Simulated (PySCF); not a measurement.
# CsAs (triplet): what the fields show

```yaml
atoms:
  - { symbol: Cs, position_ang: [0.0000, 0.0000, -1.2452] }
  - { symbol: As, position_ang: [0.0000, 0.0000, 2.2088] }
```

Core potentials replace the inner electrons of Cs.

Computed with PySCF 2.14.0, PBE0/def2-SVP, non-relativistic Hamiltonian with scalar-relativistic core potentials where named, at a bond length of 3.454 Å.

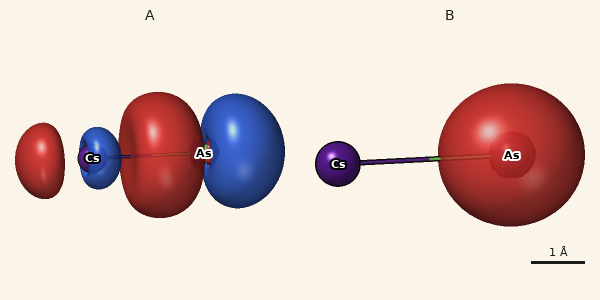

Figure 1. Two frontier β-spin orbitals, each drawn at the value that holds 80 % of its norm (red and blue are the two phases), in no order; of a degenerate pair one member is drawn.

Q: Label each orbital by symmetry, say whether it is occupied, and order them by energy.

A: Orbital B: σ, occupied in this spin, −11.47 eV; almost wholly on As.
Orbital A: σ, occupied in this spin, −3.24 eV; mainly on As (75 %).

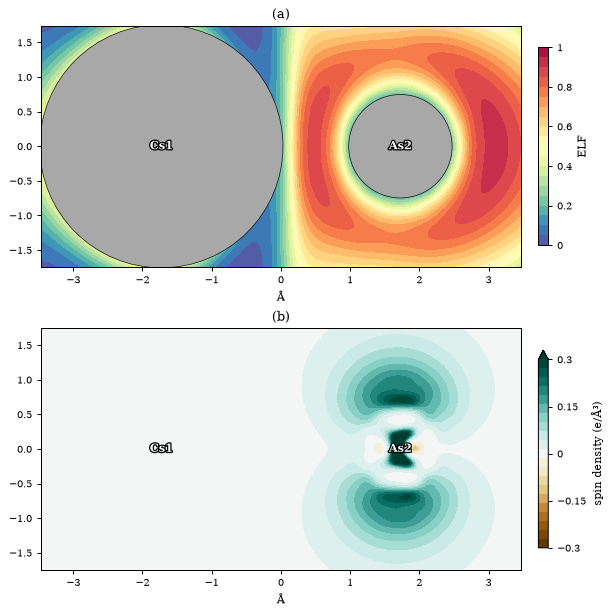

Figure 2. (a) electron localisation function; (b) spin density (α minus β) on a plane that holds the molecular axis. Grey discs cover the atomic cores in the ELF map.

Q: What does the map show?

A:
- The plane passes through Cs and As nuclei.
- Cs–As (3.45 Å): the ELF peaks at about 0.85 in the valence shell of As, 1.3 Å from its nucleus, and is about 0.20 at the midpoint.
- The unpaired spin (2 electrons) lies mostly on As2 (about 2.0), in electrons by Hirshfeld's partition.

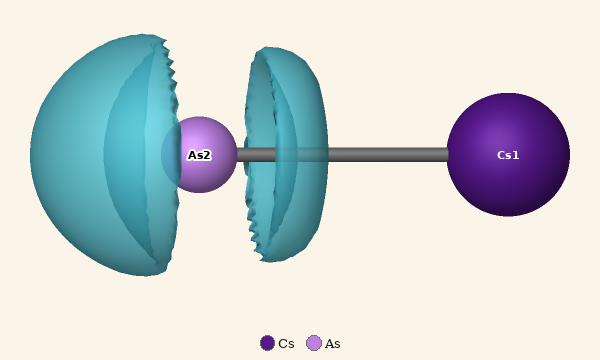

Figure 3. Isosurface of the ELF at 0.8 (cyan), seen from one side. Only the valence region is drawn (cores and ρ < 0.01 e/Å³ removed).

Q: What do the ELF domains correspond to?

A: The surface consists of one lobe of the valence shell of As pointing towards Cs and one lobe on As, pointing away from the bonds (non-bonding electrons).

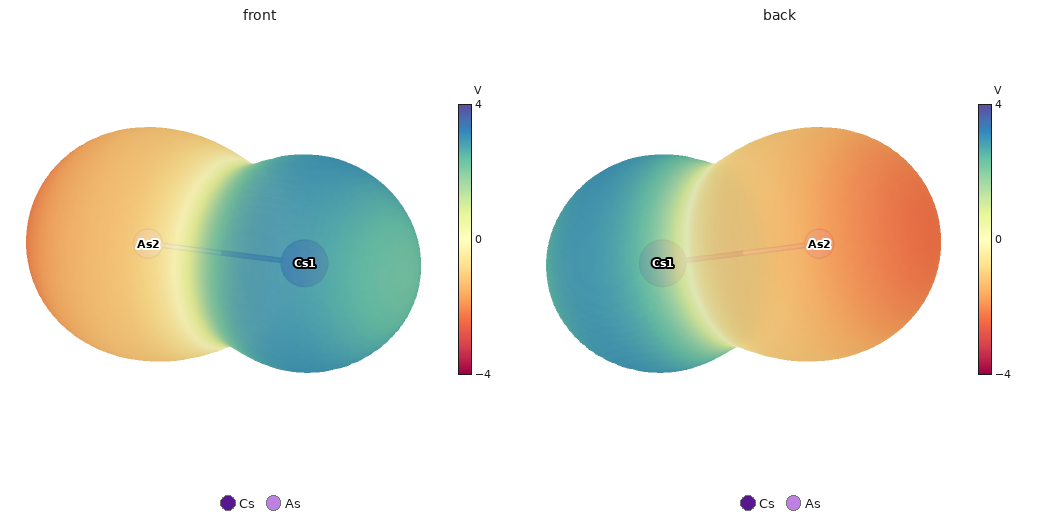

Figure 4. The electrostatic potential painted on the density surface at 0.002 e/bohr³, seen from the front and from behind; the colour scale runs from red (negative) to blue (positive).

Q: Describe the electrostatic potential map.

A: The most negative region (about −2.4 V) lies over As2, the most positive (about +3.0 V) over Cs1.
